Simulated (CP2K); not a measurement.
## Inner-shell spectrum of hydrogen fluoride

Wanted: line positions and strengths at the F K edge of hydrogen fluoride.

Main program and level: CP2K 2026.2; linear-response TDDFT with core-valence separation, all-electron GAPW.

## 1. The structure

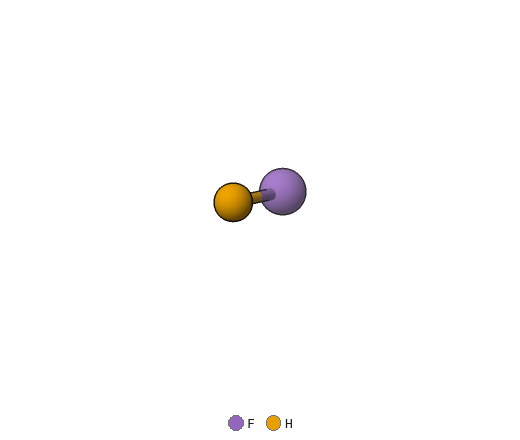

The starting structure, seen from a free direction (fluorine purple, hydrogen orange).

Bond lengths: F1–H2 0.986 Å.

## 2. Geometry

The start structure is a rough guess, built from the bonding pattern.

Input file run.inp:

```
&GLOBAL
  PROJECT mol
  RUN_TYPE GEO_OPT
  PRINT_LEVEL LOW
  PREFERRED_DIAG_LIBRARY SCALAPACK
&END GLOBAL
&MOTION
  &GEO_OPT
    OPTIMIZER BFGS
    MAX_ITER 60
    MAX_FORCE 6.0E-4
    MAX_DR 6.0E-3
    RMS_DR 3.0E-3
  &END GEO_OPT
&END MOTION
&FORCE_EVAL
  &DFT
    BASIS_SET_FILE_NAME BASIS_MOLOPT_UZH
    POTENTIAL_FILE_NAME POTENTIAL_UZH
    CHARGE 0
    &MGRID
      CUTOFF 320
      REL_CUTOFF 40
    &END MGRID
    &SCF
      EPS_SCF 1.0E-6
      MAX_SCF 60
    &END SCF
    &XC
      &XC_FUNCTIONAL PBE
      &END XC_FUNCTIONAL
    &END XC
  &END DFT
  &SUBSYS
    &CELL
      ABC 8 8 8
      PERIODIC XYZ
    &END CELL
    &TOPOLOGY
      &CENTER_COORDINATES
      &END CENTER_COORDINATES
    &END TOPOLOGY
    &COORD
      F     0.492800    0.000000    0.000000
      H    -0.492800    0.000000    0.000000
    &END COORD
    &KIND F
      BASIS_SET TZV2P-MOLOPT-PBE-GTH-q7
      POTENTIAL GTH-PBE-q7
    &END KIND
    &KIND H
      BASIS_SET TZV2P-MOLOPT-PBE-GTH-q1
      POTENTIAL GTH-PBE-q1
    &END KIND
  &END SUBSYS
&END FORCE_EVAL
```

Launch:

```sh
$ OMP_NUM_THREADS=2 cp2k.psmp -i run.inp -o run.out
```

Numbers of over 12 decimals in the logs are rounded to 6 here.

Output:

```text
 [... set-up and first SCF ...]
    12 DIIS/Diag.  0.73E-06    0.2     0.00000074       -24.8419381874 -1.55E-11
  *** SCF run converged in    12 steps ***
  Electronic density on regular grids:         -7.9999991877        0.0000008123
  Core density on regular grids:                7.9999999999       -0.0000000001
  Total charge density on r-space grids:        0.0000008122
  Total charge density g-space grids:           0.0000008122
  Overlap energy of the core charge distribution:               8.7843e-10
[...]
Total charge density on r-space grids:        0.0000015508
  Total charge density g-space grids:           0.0000015508
  Overlap energy of the core charge distribution:               7.27882e-09
  Self energy of the core charge distribution:                -65.759582
  Core Hamiltonian energy:                                     18.604504
  Hartree energy:                                              27.319176
  Exchange-correlation energy:                                 -5.008691
  Total energy:                                               -24.844594
 ENERGY| Total FORCE_EVAL ( QS ) energy [hartree]            -24.844594
```

It took 15 s on 2 threads of Arm Neoverse V1, shared host; peak memory 0.4 GiB.

The optimisation converged. Bond lengths (Å): F–H 0.935.

## 3. F K edge, PBEh(45%), aug-cc-pVTZ

One atom of each bonding pattern is excited: F1 (bonded to H).

Input file run.inp:

```
&GLOBAL
  PROJECT mol
  RUN_TYPE ENERGY
  PRINT_LEVEL LOW
  PREFERRED_DIAG_LIBRARY SCALAPACK
&END GLOBAL
&FORCE_EVAL
  &DFT
    BASIS_SET_FILE_NAME EMSL_BASIS_SETS
    POTENTIAL_FILE_NAME POTENTIAL
    AUTO_BASIS RI_XAS MEDIUM
    CHARGE 0
    &MGRID
      CUTOFF 300
      REL_CUTOFF 50
      NGRIDS 5
    &END MGRID
    &QS
      METHOD GAPW
    &END QS
    &POISSON
      PERIODIC NONE
      PSOLVER WAVELET
    &END POISSON
    &SCF
      SCF_GUESS ATOMIC
      EPS_SCF 1.0E-07
      MAX_SCF 60
    &END SCF
    &XC
      &XC_FUNCTIONAL
        &HYB_GGA_XC_PBEH
          _BETA 0.45
        &END HYB_GGA_XC_PBEH
      &END XC_FUNCTIONAL
      &HF
        FRACTION 0.45
        &MEMORY
          MAX_MEMORY 3000
        &END MEMORY
      &END HF
    &END XC
    &XAS_TDP
      &DONOR_STATES
        DEFINE_EXCITED BY_INDEX
        ATOM_LIST 1
        STATE_TYPES 1s
        N_SEARCH 1
        LOCALIZE
      &END DONOR_STATES
      TAMM_DANCOFF T
      N_EXCITED 30
      GRID F 150 200
      &KERNEL
        RI_REGION 3
        &XC_FUNCTIONAL
          &HYB_GGA_XC_PBEH
            _BETA 0.45
          &END HYB_GGA_XC_PBEH
        &END XC_FUNCTIONAL
        &EXACT_EXCHANGE
          FRACTION 0.45
        &END EXACT_EXCHANGE
      &END KERNEL
    &END XAS_TDP
    &LOCALIZE
    &END LOCALIZE
  &END DFT
  &SUBSYS
    &CELL
      ABC 9 9 9
      PERIODIC NONE
    &END CELL
    &TOPOLOGY
      &CENTER_COORDINATES
      &END CENTER_COORDINATES
    &END TOPOLOGY
    &COORD
      F     0.467467   -0.000000   -0.000000
      H    -0.467467    0.000000    0.000000
    &END COORD
    &KIND F
      BASIS_SET aug-cc-pVTZ
      POTENTIAL ALL
    &END KIND
    &KIND H
      BASIS_SET aug-cc-pVTZ
      POTENTIAL ALL
    &END KIND
  &END SUBSYS
&END FORCE_EVAL
```

Output:

```text
[banner, memory and clock lines left out]
 [... set-up lines ...]
 [... banner ...]
 TOTAL NUMBERS AND MAXIMUM NUMBERS
  Total number of            - Atomic kinds:                                   2
                             - Atoms:                                          2
                             - Shell sets:                                    22
                             - Shells:                                        23
                             - Primitive Cartesian functions:                 33
                             - Cartesian basis functions:                     80
                             - Spherical basis functions:                     69
  Maximum angular momentum of the orbital basis functions:                     3
 SCF PARAMETERS         Density guess:                                    ATOMIC
                        max_scf:                                              60
                        max_scf_history:                                       0
                        max_diis:                                              4
                        eps_scf:                                        1.00E-07
                        eps_scf_history:                                0.00E+00
                        eps_diis:                                       1.00E-01
                        eps_eigval:                                     1.00E-05
                        level_shift [a.u.]:                             0.000000
                        Mixing method:                           DIRECT_P_MIXING
                        No outer SCF
 Extrapolation method: initial_guess
 Number of electrons:                                                         10
 Number of occupied orbitals:                                                  5
 Number of molecular orbitals:                                                 5
 Number of orbital functions:                                                 69
 Number of independent orbital functions:                                     69
 SCF WAVEFUNCTION OPTIMIZATION
  Step     Update method      Time    Convergence         Total energy    Change
     1 P_Mix/Diag. 0.40E+00    2.3     0.20240567      -100.2775337807 -1.00E+02
     2 P_Mix/Diag. 0.40E+00    0.6     0.12874451      -100.3128482132 -3.53E-02
     3 P_Mix/Diag. 0.40E+00    0.6     0.08319763      -100.3395239398 -2.67E-02
     4 DIIS/Diag.  0.19E-01    0.6     0.05350313      -100.3584431216 -1.89E-02
     5 DIIS/Diag.  0.17E-01    0.6     0.01038655      -100.3914038060 -3.30E-02
     6 DIIS/Diag.  0.53E-01    0.6     0.00974879      -100.3907086158  6.95E-04
     7 DIIS/Diag.  0.20E-01    0.6     0.00564664      -100.3913711076 -6.62E-04
     8 DIIS/Diag.  0.16E-02    0.6     0.00044925      -100.3914865962 -1.15E-04
     9 DIIS/Diag.  0.23E-03    0.6     0.00003656      -100.3914871319 -5.36E-07
    10 DIIS/Diag.  0.56E-05    0.6     0.00000456      -100.3914871400 -8.09E-09
    11 DIIS/Diag.  0.32E-06    0.6     0.00000016      -100.3914871400 -1.57E-11
    12 DIIS/Diag.  0.42E-07    0.6     9.5946E-09      -100.3914871400 -9.95E-14
  *** SCF run converged in    12 steps ***
  Electronic density on regular grids:         -7.8231806020        2.1768193980
  Core density on regular grids:               10.0000000000        0.0000000000
  Hard and soft densities (Lebedev):          -38.1185250563      -35.9417053414
  Total Rho_soft + Rho1_hard - Rho1_soft      -10.0000003169
  Total charge density (r-space):              -0.0000003169
  Total Rho_soft + Rho0_soft (g-space):        -0.0000003361
  Overlap energy of the core charge distribution:               1.25266e-08
  Self energy of the core charge distribution:               -105.973864
  Core Hamiltonian energy:                                     -4.201132
  Hartree energy:                                              24.262327
  Exchange-correlation energy:                                 -2.773332
  Hartree-Fock Exchange energy:                                -4.678428
  GAPW| Exc from hard and soft atomic rho1:                    -3.278203
  GAPW| local Eh = 1 center integrals:                         -3.748856
  Total energy:                                              -100.391487
  !===========================================================================!
  !                              XAS TDP                                      !
  !    Starting TDDFPT driven X-rays absorption spectroscopy calculations     !
  !===========================================================================!
  # Create and initialize the XAS_TDP environment
 LOCALIZE| The spread relative to a set of orbitals is computed
 LOCALIZE| Orbitals to be localized: Those with index between          1 and        1
 LOCALIZE| Spread defined by the Berry phase operator
 LOCALIZE| Optimal unitary transformation generated by Jacobi algorithm
  XAS_TDP| Reference calculation: Restricted Closed-Shell Kohn-Sham
  XAS_TDP| Tamm-Dancoff Approximation (TDA): On
  XAS_TDP| Transition Dipole Representation: VELOCITY
  XAS_TDP| EPS_PGF_XAS: 1.0E-05 (= EPS_PGF_ORB)
  XAS_TDP| EPS_FILTER: 1.0E-10
  XAS_TDP| Radial Grid(s) Info: Kind,  na,  nr
                                   F, 150, 200
  XAS_TDP| RI Region's Radius:  3.00 Ang
  XAS_TDP| XC Kernel Functional(s) used for the kernel:
 [... set-up lines ...]
  XAS_TDP| Exact Exchange Kernel: Yes
  EXACT_EXCHANGE| Scale: 0.450
  EXACT_EXCHANGE| Potential : Coulomb
  EXACT_EXCHANGE| EPS_SCREENING: 1.0E-08
  XAS_TDP| Overlap matrix occupation:  1.00
  # Localizing core orbitals for better identification
    Spread Functional     sum_in -w_i ln(|z_in|^2)    sum_in w_i(1-|z_in|^2)
                          sum_in w_i(1-|z_in|^2)/n
    Initial Spread (Berry) :                 0.0418392554        0.0417994613
                                             0.0417994613
    Localization by iterative Jacobi rotation
    Localization  for spin   1 converged in      1 iterations
    Spread Functional     sum_in -w_i ln(|z_in|^2)    sum_in w_i(1-|z_in|^2)
                          sum_in w_i(1-|z_in|^2)/n
    Total Spread (Berry) :                   0.0418392554        0.0417994613
                                             0.0417994613
  # Diagonalize localized MOs wrt the KS matrix in the subspace of each excited
    atom for better donor state identification.
  # Assign the relevant subset of the    1  lowest energy MOs to excited atoms
                    Associated    Associated        Distance to   MO spread (Ang^2)
  Spin  MO index    atom index     atom kind    MO center (Ang)   -w_i ln(|z_ij|^2)
     1         1             1             F          9.296E-05           1.172E-02
  # Integrating the xc kernel on the atomic grids ...
      Excited atom, natoms in RI_REGION:
                 1                    2
  # Computing the RI 3-center Coulomb integrals ...
  # Computing the RI 3-center Exchange integrals for batch    1(/   1) of 1 atoms of kind: F
  # Start of calculations for donor state of type 1s for atom   1 of kind F
    The following localized MO(s) have been associated with the donor state(s)
    based on the overlap with the components of a minimal STO basis:
                                             Spin   MO index     overlap(sum)
                                                1          1          0.99948
    The next best overlap for spin 1 is 0.00000 for MO with index    1
    Mulliken population analysis retricted to the associated MO(s) yields:
                                                  Spin  MO index     charge
                                                     1         1      1.000
    Calculations done:
    First singlet XAS excitation energy (eV):                681.072566
  !===========================================================================!
  !     End of TDDFPT driven X-rays absorption spectroscopy calculations      !
  !===========================================================================!
 ENERGY| Total FORCE_EVAL ( QS ) energy [hartree]           -100.391487
```

Run time: 13 s. Hardware: 2 threads; peak memory 0.75 GiB.

69 basis functions. The leading line of an atom is its first one with 35 % of the strongest within 2.5 eV of its lowest line over the strength cut. The first lines with a strength over 0.0015, states within 0.01 eV together:

| atom | energy (eV) | states | strength, one atom |
| --- | --- | --- | --- |
| F1 (bonded to H) | 681.07 | 1 | 0.0221 |
|  | 684.54 | 1 | 0.0105 |
|  | 685.66 | 2 | 0.0265 |
|  | 688.71 | 1 | 0.0017 |
|  | 690.57 | 1 | 0.0140 |
|  | 701.58 | 2 | 0.0037 |
|  | 704.23 | 2 | 0.0919 |

On this uncorrected scale the thresholds (GW2X ionisation energy less its shift, from the run below) lie at F1 685.2 eV; lines above them are discretised continuum.

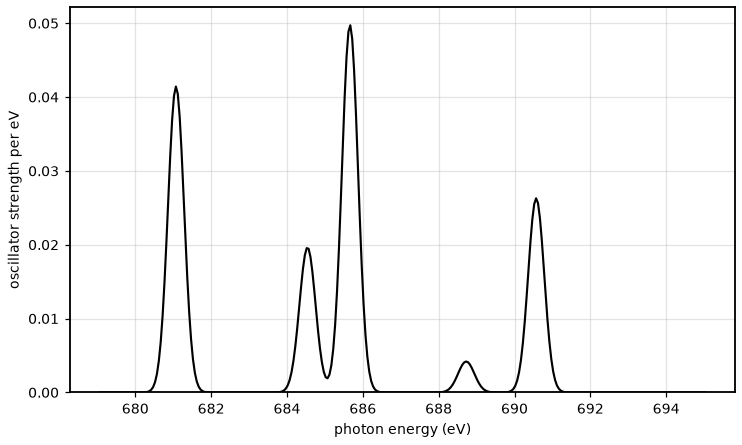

The F K spectrum of all atoms, Gaussian full width 0.5 eV.

## 4. GW2X correction, F K edge

Changed: GW2X switched on. The orbitals of the earlier run with this functional and basis are copied in, so most of the SCF is skipped.

run.inp: that of step 3 with these lines changed.

```diff
@@ -25,3 +25,3 @@
     &SCF
-      SCF_GUESS ATOMIC
+      SCF_GUESS RESTART
       EPS_SCF 1.0E-07
@@ -64,2 +64,4 @@
       &END KERNEL
+      &GW2X
+      &END GW2X
     &END XAS_TDP
```

Output:

```text
 [... SCF ...]
 Total energy:                                              -100.391487
 [...]
  # Start of calculations for donor state of type 1s for atom   1 of kind F
    The following localized MO(s) have been associated with the donor state(s)
    based on the overlap with the components of a minimal STO basis:
                                             Spin   MO index     overlap(sum)
                                                1          1          0.99948
    The next best overlap for spin 1 is 0.00000 for MO with index    1
    Mulliken population analysis retricted to the associated MO(s) yields:
                                                  Spin  MO index     charge
                                                     1         1      1.000
    - GW2X correction for donor MO with spin  1 and MO index    1:
                             iteration                convergence (eV)
                                     1                       20.669986
                                     2                        4.355651
                                     3                        0.071171
                                     4                        0.000016
      Final GW2X shift for this donor MO (eV):   5.179423
    Calculations done:
    First singlet XAS excitation energy (eV):                686.251988
    Ionization potentials for XPS (GW2X):                    690.419188
  !===========================================================================!
  !     End of TDDFPT driven X-rays absorption spectroscopy calculations      !
  !===========================================================================!
 ENERGY| Total FORCE_EVAL ( QS ) energy [hartree]           -100.058031
```

Run time: 7.5 s. Hardware: 2 threads; peak memory 0.75 GiB; 12 s of CPU time.

The closing ENERGY line (-100.058 Ha) differs from the SCF total energy (-100.391 Ha); it is printed after the GW2X step and isn't used here.

Against PBEh(45%) in aug-cc-pVTZ, the leading line moves by +5.18 eV, to 686.25 eV.

| atom | GW2X shift (eV) | core ionisation energy (eV) | leading line (eV) | term value (eV) |
| --- | --- | --- | --- | --- |
| F1 | 5.18 | 690.42 | 686.25 | 4.17 |

## 5. Another functional, F K edge

Changed: functional from PBEh(45%) to PBEh(60%).

run.inp: that of step 3 with these lines changed.

```diff
@@ -32,3 +32,3 @@
         &HYB_GGA_XC_PBEH
-          _BETA 0.45
+          _BETA 0.60
         &END HYB_GGA_XC_PBEH
@@ -36,3 +36,3 @@
       &HF
-        FRACTION 0.45
+        FRACTION 0.6
         &MEMORY
@@ -57,3 +57,3 @@
           &HYB_GGA_XC_PBEH
-            _BETA 0.45
+            _BETA 0.60
           &END HYB_GGA_XC_PBEH
@@ -61,3 +61,3 @@
         &EXACT_EXCHANGE
-          FRACTION 0.45
+          FRACTION 0.6
         &END EXACT_EXCHANGE
```

Output:

```text
 [... SCF ...]
 Total energy:                                              -100.392826
 [...]
  # Start of calculations for donor state of type 1s for atom   1 of kind F
    The following localized MO(s) have been associated with the donor state(s)
    based on the overlap with the components of a minimal STO basis:
                                             Spin   MO index     overlap(sum)
                                                1          1          0.99953
    The next best overlap for spin 1 is 0.00000 for MO with index    1
    Mulliken population analysis retricted to the associated MO(s) yields:
                                                  Spin  MO index     charge
                                                     1         1      1.000
    Calculations done:
    First singlet XAS excitation energy (eV):                687.952893
  !===========================================================================!
  !     End of TDDFPT driven X-rays absorption spectroscopy calculations      !
  !===========================================================================!
 ENERGY| Total FORCE_EVAL ( QS ) energy [hartree]           -100.392826
```

Wall time 13 s (2 threads); peak memory 0.75 GiB; 22 s of CPU time.

Against PBEh(45%) in aug-cc-pVTZ, the leading line moves by +6.88 eV, to 687.95 eV; the strength of F1's goes from 0.0221 to 0.0295. The next line of F1 over the strength cut lies 4.12 eV higher, against 3.47.

## 6. Another functional, F K edge

Changed: functional from PBEh(45%) to BHandHLYP.

run.inp: that of step 3 with these lines changed.

```diff
@@ -31,8 +31,7 @@
       &XC_FUNCTIONAL
-        &HYB_GGA_XC_PBEH
-          _BETA 0.45
-        &END HYB_GGA_XC_PBEH
+        &HYB_GGA_XC_BHANDHLYP
+        &END HYB_GGA_XC_BHANDHLYP
       &END XC_FUNCTIONAL
       &HF
-        FRACTION 0.45
+        FRACTION 0.5
         &MEMORY
@@ -56,8 +55,7 @@
         &XC_FUNCTIONAL
-          &HYB_GGA_XC_PBEH
-            _BETA 0.45
-          &END HYB_GGA_XC_PBEH
+          &HYB_GGA_XC_BHANDHLYP
+          &END HYB_GGA_XC_BHANDHLYP
         &END XC_FUNCTIONAL
         &EXACT_EXCHANGE
-          FRACTION 0.45
+          FRACTION 0.5
         &END EXACT_EXCHANGE
```

Output:

```text
 [... SCF ...]
 Total energy:                                              -100.447754
 [...]
  # Start of calculations for donor state of type 1s for atom   1 of kind F
    The following localized MO(s) have been associated with the donor state(s)
    based on the overlap with the components of a minimal STO basis:
                                             Spin   MO index     overlap(sum)
                                                1          1          0.99950
    The next best overlap for spin 1 is 0.00000 for MO with index    1
    Mulliken population analysis retricted to the associated MO(s) yields:
                                                  Spin  MO index     charge
                                                     1         1      1.000
    Calculations done:
    First singlet XAS excitation energy (eV):                683.787432
  !===========================================================================!
  !     End of TDDFPT driven X-rays absorption spectroscopy calculations      !
  !===========================================================================!
 ENERGY| Total FORCE_EVAL ( QS ) energy [hartree]           -100.447754
```

The job ended after 13 s (2 threads; peak memory 0.75 GiB; 22 s of CPU time).

Against PBEh(45%) in aug-cc-pVTZ, the leading line moves by +2.72 eV, to 683.79 eV; the strength of F1's goes from 0.0221 to 0.0243. The next line of F1 over the strength cut lies 3.72 eV higher, against 3.47.

(Part 1 of 2 ends here.)

[Banner, clock and machine lines of the logs are left out without a mark of their own.]

[Logs are printed without paths, hosts, clocks, repeated set-up lines and the standing remarks that a program may print on its own settings, such as how far it seeks lower states.]

[Hosts, paths, dates, database ids (printed as entryN), source tags and the programs' standing remarks are cut or masked in the printed files.]
